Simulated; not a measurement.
SnBr2 (charge +2): single-point calculation

The run: single-point calculation of SnBr2, charge +2. Method and program: RKS B3LYP/STO-3G.

The geometry comes from this level: B3LYP-D4/def2-TZVP.

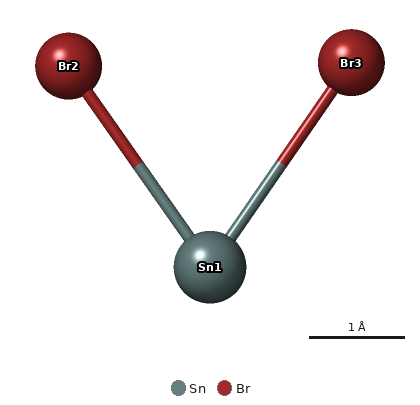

*The input geometry (ball-and-stick view, seen on its broad side; atoms are numbered from 1 in the order of the input). Sticks mark near contacts.*

Bond lengths as drawn: Br–Sn 2.62 Å.

Input
```yaml
crystal:
  periodic: [false, false, false]
  atoms:
    - {symbol: Sn, position_ang: [-0.226250, -0.001765, 1.417758]}
    - {symbol: Br, position_ang: [0.896124, 1.267625, -0.582402]}
    - {symbol: Br, position_ang: [-0.669864, -1.265860, -0.835356]}
basis:
  gaussian: {orbitals: STO-3G}
total_charge: 2
hamiltonian: {xc: {name: B3LYP}}
multiplicity: 3
```

Run on 4 threads of Arm Neoverse V2, 95 GiB of memory available, shared host.

Run as:
```bash
dft run in.yaml --threads 4 --pin off --events-out ev --progress --plain --max-ram 3916MiB
```

What the program printed
```
Error: YAML parse error: error: line 11 column 1: unknown field `multiplicity`, expected one of crystal, accuracy, basis, kpoints, hamiltonian, magnetization, projection, total_charge, correlation, batch, efield, external_charges, scf, relax, neb, saddle, md, ramp, phonons, dielectric, real_time, elastic, magnetic_configurations, gw, evaluate, workflow, output, checkpoint, execution
  --> <input>:11:1
   |
 9 | total_charge: 2
10 | hamiltonian: {xc: {name: B3LYP}}
11 | multiplicity: 3
   | ^ unknown field `multiplicity`, expected one of crystal, accuracy, basis, kpoints, hamiltonian, magnetization, projection, total_charge, correlation, batch, efield, external_charges, scf, relax, neb, saddle, md, ramp, phonons, dielectric, real_time, elastic, magnetic_configurations, gw, evaluate, workflow, output, checkpoint, execution
```

What the run reported

| quantity | value |
| --- | --- |
| outcome | refused by the program |

What went wrong

This input holds a deliberate fault: key. The program refused the input: “YAML parse error: error: line 11 column 1: unknown field `multiplicity`, expected one of crystal, accuracy, basis, kpoints, hamiltonian, magnetization, projection, total_charge, correlation, batch, efield, external_charges, scf, relax, neb, saddle, md, ramp, phonons, dielectric, real_time, elastic, …”

Cost: the run behind this (3 atoms in its input) lasted 0.05 s of wall time on 4 threads of Arm Neoverse V2. The machine was shared with other jobs. The program was a development build.
